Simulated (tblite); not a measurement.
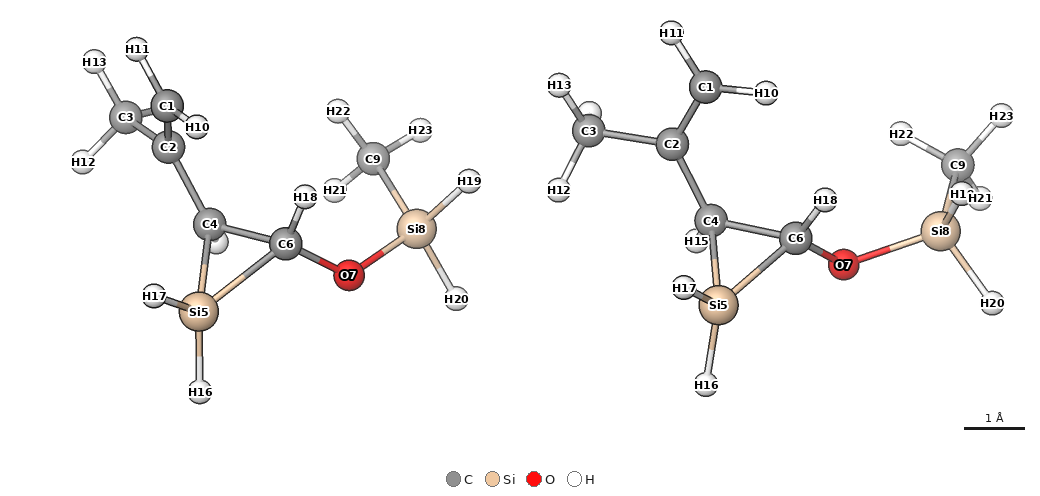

Two geometries of C₆H₁₄OSi₂, drawn at one scale. One is the start of a relaxation, the other its converged end. Style: ball-and-stick. Shown at a tilt.

These are results of GFN2-xTB geometry optimisation, gas phase in tblite, not measurements. 

Which geometry has the lower energy?

Answer. The left one is the relaxed one. An H atom moves most after the best rigid fit: 2.11 Å. Largest moves by element: H 2.11 Å, C 1.23 Å, O 0.97 Å, Si 0.24 Å. Some distances before and after: O–Si 1.712 → 1.625 Å, C–H 1.133 → 1.088 Å, C–Si 1.857 → 1.902 Å, H–Si 1.490 → 1.457 Å. Bond angles that change, for instance: C–O–Si 113.6° → 129.1°, Si–C–H 112.3° → 121.7°, O–Si–H 106.0° → 98.5°. Among other motions, torsion angles change about O–Si by about 55°, C–O by about 55°, C–Si by about 35°. The energy falls by 0.783 eV in 269 geometry steps.

Timing: the GFN2-xTB geometry optimisation behind this (23 atoms in its input) needed 9.7 s (wall time) on one thread of Intel Xeon at 2.5 GHz, with a peak memory of 0.19 GiB. The host was shared with other jobs.
